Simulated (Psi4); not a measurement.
C2H3BrO: single-point calculation

System: C2H3BrO (acetyl bromide), SMILES CC(=O)Br.
Method: r2SCAN/6-31G*, RKS (Psi4 1.11).

The geometry comes from this level: PBE0-D4/def2-TZVP.

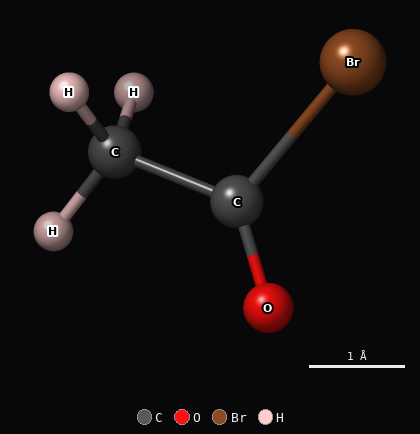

Figure 1. The structure (ball-and-stick view, seen at a tilt).

Summary:

| quantity | value |
| --- | --- |
| outcome | converged |
| total energy | −2726.986801 hartree |
| basis functions | 80 |
| HOMO | −7.06 eV |
| LUMO | −1.86 eV |
| dipole moment | 2.91 D |
| hardware | 1 thread of AMD EPYC (Zen 5), 16 GiB of memory available, shared host |
| wall time | 17 s |
| peak memory | 1.2 GiB |

Input file (job.py):
```python
import psi4

psi4.set_memory(2200000000)
psi4.set_num_threads(1)
psi4.core.set_output_file('psi4.out', False)

molecule = psi4.geometry("""
0 1
C      0.59945892     1.11295420     0.42258056
C     -0.65426098    -1.38214569     0.06117043
O     -1.15178807    -2.90877983     1.59632725
Br    -1.49662530    -1.98863439    -3.52774073
H      1.03377468     1.37623084     2.41781009
H     -0.64868629     2.60719844    -0.25602010
H      2.31816483     1.18315753    -0.71412750
units bohr
symmetry c1
""")

options = {'basis': '6-31G*', 'reference': 'rks', 'puream': True, 'e_convergence': 1e-09, 'd_convergence': 1e-08, 'scf_type': 'pk', 'dft_radial_points': 99, 'dft_spherical_points': 590}
psi4.set_options(options)

energy_value, wavefunction = psi4.energy('r2scan', molecule=molecule, return_wfn=True)
psi4.oeprop(wavefunction, 'DIPOLE', 'QUADRUPOLE', 'WIBERG_LOWDIN_INDICES')
print('E =', round(energy_value, 9))
```

Run as:
```bash
python job.py
```

Output:
```
=> Loading Basis Set <=

    Name: 6-31G*
    Role: ORBITAL
    Keyword: BASIS

         ---------------------------------------------------------
                                   SCF
                              RKS Reference
                        1 Threads,   2098 MiB Core
         ---------------------------------------------------------

  ==> Geometry <==

    Molecular point group: c1
    Full point group: C1

    Geometry (in Bohr), charge = 0, multiplicity = 1:

       Center              X                  Y                   Z               Mass
    ------------   -----------------  -----------------  -----------------  -----------------
         C            1.702220605848     2.765357802895     2.436791691107    12.000000000000
         C            0.448500705848     0.270257912895     2.075381561107    12.000000000000
         O           -0.049026384152    -1.256376227105     3.610538381107    15.994914619570
         BR          -0.393863614152    -0.336230787105    -1.513529598893    78.918337600000
         H            2.136536365848     3.028634442895     4.432021221107     1.007825032230
         H            0.454075395848     4.259602042895     1.758191031107     1.007825032230
         H            3.420926515848     2.835561132895     1.300083631107     1.007825032230

  Running in c1 symmetry.

  Rotational constants: A =      0.34084  B =      0.10129  C =      0.07923 [cm^-1]
  Rotational constants: A =  10218.08857  B =   3036.72005  C =   2375.27852 [MHz]
  Nuclear repulsion =  229.004579660517550

  Charge       = 0
  Multiplicity = 1
  Electrons    = 58
  Nalpha       = 29
  Nbeta        = 29

  ==> Algorithm <==

  SCF Algorithm Type is PK.
  DIIS enabled.
  MOM disabled.
  Fractional occupation disabled.
  Guess Type is SAD.
  Energy threshold   = 1.00e-09
  Density threshold  = 1.00e-08
  Integral threshold = 1.00e-12

  ==> Primary Basis <==

  Basis Set: 6-31G*
    Blend: 6-31G*
    Number of shells: 36
    Number of basis functions: 80
    Number of Cartesian functions: 86
    Spherical Harmonics?: true
    Max angular momentum: 2

  ==> DFT Potential <==

   => LibXC <=

    Version 7.1.2

   => Composite Functional: R2SCAN <=

    r2SCAN Meta-GGA XC Functional  (0.1021/acs.jpclett.0c02405)

    Deriv               =              1
    GGA                 =           TRUE
    Meta                =           TRUE

    Exchange Hybrid     =          FALSE
    MP2 Hybrid          =          FALSE

   => Exchange Functionals <=

    1.0000   XC_MGGA_X_R2SCAN

   => Correlation Functionals <=

    1.0000   XC_MGGA_C_R2SCAN

   => LibXC Density Thresholds  <==

    XC_MGGA_C_R2SCAN:  1.00E-15
    XC_MGGA_X_R2SCAN:  1.00E-11

   => Molecular Quadrature <=

    Radial Scheme          =       TREUTLER
    Pruning Scheme         =           NONE
    Nuclear Scheme         =       TREUTLER

    Blocking Scheme        =         OCTREE
    BS radius alpha        =              1
    Pruning alpha          =              1
    Radial Points          =             99
    Spherical Points       =            590
    Total Points           =         384466
    Total Blocks           =           2817
    Max Points             =            256
    Max Functions          =             78
    Weights Tolerance      =       1.00E-15

  ==> Integral Setup <==

  Using in-core PK algorithm.
   Calculation information:
      Number of atoms:                   7
      Number of AO shells:              36
      Number of primitives:            100
      Number of atomic orbitals:        86
      Number of basis functions:        80

      Integral cutoff                 1.00e-12
      Number of threads:                 1

  Performing in-core PK
  Using 10500840 doubles for integral storage.
  We computed 198758 shell quartets total.
  Whereas there are 222111 unique shell quartets.

  ==> DiskJK: Disk-Based J/K Matrices <==

    J tasked:                  Yes
    K tasked:                   No
    wK tasked:                  No
    Memory [MiB]:              312
    Schwarz Cutoff:          1E-12

  Cached 50.0% of DFT collocation blocks in 0.807 [GiB].

  Minimum eigenvalue in the overlap matrix is 6.6173781896E-03.
  Reciprocal condition number of the overlap matrix is 1.3826657632E-03.
    Using symmetric orthogonalization.

  ==> Pre-Iterations <==

  SCF Guess: Superposition of Atomic Densities via on-the-fly atomic UHF (no occupation information).

   -------------------------
    Irrep   Nso     Nmo
   -------------------------
     A         80      80
   -------------------------
    Total      80      80
   -------------------------

  ==> Iterations <==

                        Total Energy        Delta E     RMS |[F,P]|

   @RKS iter SAD: -2725.18138150875757   -2.72518e+03   0.00000e+00
   @RKS iter   1: -2726.52108209527705   -1.33970e+00   2.00906e-02 ADIIS/DIIS
   @RKS iter   2: -2726.30545207705927    2.15630e-01   2.09273e-02 ADIIS/DIIS
   @RKS iter   3: -2726.84031366017098   -5.34862e-01   7.48815e-03 ADIIS/DIIS
   @RKS iter   4: -2726.98289548343246   -1.42582e-01   1.23642e-03 ADIIS/DIIS
   @RKS iter   5: -2726.98616627737010   -3.27079e-03   4.21973e-04 ADIIS/DIIS
   @RKS iter   6: -2726.98671706806635   -5.50791e-04   1.44630e-04 ADIIS/DIIS
   @RKS iter   7: -2726.98679529305582   -7.82250e-05   4.52439e-05 DIIS
   @RKS iter   8: -2726.98680084779608   -5.55474e-06   1.02431e-05 DIIS
   @RKS iter   9: -2726.98680122157975   -3.73784e-07   1.66631e-06 DIIS
   @RKS iter  10: -2726.98680123162512   -1.00454e-08   2.69685e-07 DIIS
   @RKS iter  11: -2726.98680123188478   -2.59661e-10   2.27307e-08 DIIS
   @RKS iter  12: -2726.98680123188751   -2.72848e-12   5.72507e-09 DIIS
  Energy and wave function converged.

  ==> Post-Iterations <==

   Electrons on quadrature grid:
      Ntotal   =   57.9999990401 ; deviation = -9.599e-07

    Orbital Energies [Eh]
    ---------------------

    Doubly Occupied:

       1A   -482.183038     2A    -62.304396     3A    -56.088882
       4A    -56.086192     5A    -56.085722     6A    -19.015546
       7A    -10.198653     8A    -10.079093     9A     -8.640827
      10A     -6.445971    11A     -6.435398    12A     -6.433765
      13A     -2.523305    14A     -2.520755    15A     -2.519630
      16A     -2.511803    17A     -2.511765    18A     -1.070734
      19A     -0.776772    20A     -0.723369    21A     -0.530743
      22A     -0.461633    23A     -0.452228    24A     -0.442588
      25A     -0.387916    26A     -0.377212    27A     -0.275133
      28A     -0.273861    29A     -0.259269

    Virtual:

      30A     -0.068426    31A     -0.028961    32A      0.093161
      33A      0.127530    34A      0.141192    35A      0.208339
      36A      0.237537    37A      0.276296    38A      0.340311
      39A      0.349528    40A      0.358494    41A      0.483524
      42A      0.485166    43A      0.535233    44A      0.545986
      45A      0.588460    46A      0.621443    47A      0.669843
      48A      0.680069    49A      0.729219    50A      0.788084
      51A      0.828294    52A      0.852943    53A      0.879937
      54A      0.908384    55A      0.952966    56A      0.972158
      57A      1.004696    58A      1.084388    59A      1.302119
      60A      1.357155    61A      1.520619    62A      1.648057
      63A      1.672094    64A      1.783968    65A      1.790250
      66A      1.839288    67A      2.048631    68A      2.052737
      69A      2.169707    70A      2.297227    71A      2.388425
      72A      2.556502    73A      2.620907    74A      2.877760
      75A      3.018981    76A      4.743457    77A      4.753752
      78A      4.796133    79A      4.871131    80A      5.002762

    Final Occupation by Irrep:
              A
    DOCC [    29 ]
    NA   [    29 ]
    NB   [    29 ]

  @RKS Final Energy: -2726.98680123188751

   => Energetics <=

    Nuclear Repulsion Energy =            229.0045796605175497
    One-Electron Energy =               -4245.2003469023402431
    Two-Electron Energy =                1400.9589610336317946
    DFT Exchange-Correlation Energy =    -111.7499950236972381
    Empirical Dispersion Energy =           0.0000000000000000
    VV10 Nonlocal Energy =                  0.0000000000000000
    Total Energy =                      -2726.9868012318875117

Computation Completed

Properties will be evaluated at   0.000000,   0.000000,   0.000000 [a0]

Properties computed using the SCF density matrix

 Multipole Moments:

 ------------------------------------------------------------------------------------
     Multipole            Electronic (a.u.)      Nuclear  (a.u.)        Total (a.u.)
 ------------------------------------------------------------------------------------

 L = 1.  Multiply by 2.5417464519 to convert [e a0] to [Debye]
 Dipole X            :         -4.2231584            4.7384286            0.5152702
 Dipole Y            :         -5.5290627            6.5184045            0.9893419
 Dipole Z            :        -10.2121175           10.4741065            0.2619889
 Magnitude           :                                                    1.1458355

 ------------------------------------------------------------------------------------

	total time  =         16 seconds =       0.27 minutes

Properties will be evaluated at   0.000000,   0.000000,   0.000000 [a0]
OEProp: No title given, name of density matrix used for the following properties is 'SCF density'

 Multipole Moments:

 ------------------------------------------------------------------------------------
     Multipole            Electronic (a.u.)      Nuclear  (a.u.)        Total (a.u.)
 ------------------------------------------------------------------------------------

 L = 1.  Multiply by 2.5417464519 to convert [e a0] to [Debye]
 Dipole X            :         -4.2231584            4.7384286            0.5152702
 Dipole Y            :         -5.5290627            6.5184045            0.9893419
 Dipole Z            :        -10.2121175           10.4741065            0.2619889
 Magnitude           :                                                    1.1458355

 L = 2.  Multiply by 1.3450342976 to convert [e a0^2] to [Debye ang]
 Quadrupole XX       :        -66.0239316           40.5146854          -25.5092462
 Quadrupole XY       :        -51.4795684           52.2037560            0.7241876
 Quadrupole XZ       :        -63.4624303           64.6358743            1.1734440
 Quadrupole YY       :       -123.6974551           98.2633416          -25.4341135
 Quadrupole YZ       :        -47.0844478           49.9173451            2.8328972
 Quadrupole ZZ       :       -297.6139619          270.3601533          -27.2538086
 Traceless XX        :         96.4211846          -95.8647080            0.5564766
 Traceless YY        :         38.7476611          -38.1160519            0.6316092
 Traceless ZZ        :       -135.1688457          133.9807599           -1.1880858

 ------------------------------------------------------------------------------------

  Wiberg Bond Indices using Orthogonal Lowdin Orbitals:

  Irrep: 1 Size: 7 x 7

                 1                   2                   3                   4                   5

    1     0.00000000000000     1.11788597157635     0.09121115955752     0.09584553900897     0.92057480482193
    2     1.11788597157635     0.00000000000000     2.39339738095587     1.06706702424994     0.02738570206239
    3     0.09121115955752     2.39339738095587     0.00000000000000     0.24307087515953     0.00641376731918
    4     0.09584553900897     1.06706702424994     0.24307087515953     0.00000000000000     0.02303196211635
    5     0.92057480482193     0.02738570206239     0.00641376731918     0.02303196211635     0.00000000000000
    6     0.90929015037316     0.03532348885304     0.02054742092858     0.00648627161323     0.00797982382181
    7     0.90932656165253     0.03531221950539     0.02053078104432     0.00649303853345     0.00798060849172

                 6                   7

    1     0.90929015037316     0.90932656165253
    2     0.03532348885304     0.03531221950539
    3     0.02054742092858     0.02053078104432
    4     0.00648627161323     0.00649303853345
    5     0.00797982382181     0.00798060849172
    6     0.00000000000000     0.00778154605117
    7     0.00778154605117     0.00000000000000

  Atomic Valences:

 #  #
 Irrep: 1
      1:    4.044134186990466
      2:    4.676371787202981
      3:    2.775171384965003
      4:    1.441994710681466
      5:    0.993366668633383
      6:    0.987408701640988
      7:    0.987424755278572
```

Standard output:
```
E = -2726.986801232
```

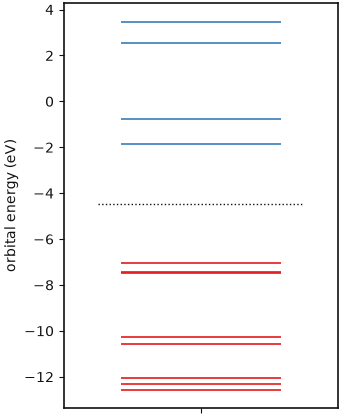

Figure 2. Orbital energies near the frontier; the dotted line parts filled from empty levels, and levels within 0.02 eV of each other stand side by side. Highest filled −7.06 eV, lowest empty −1.86 eV, 5.20 eV apart.
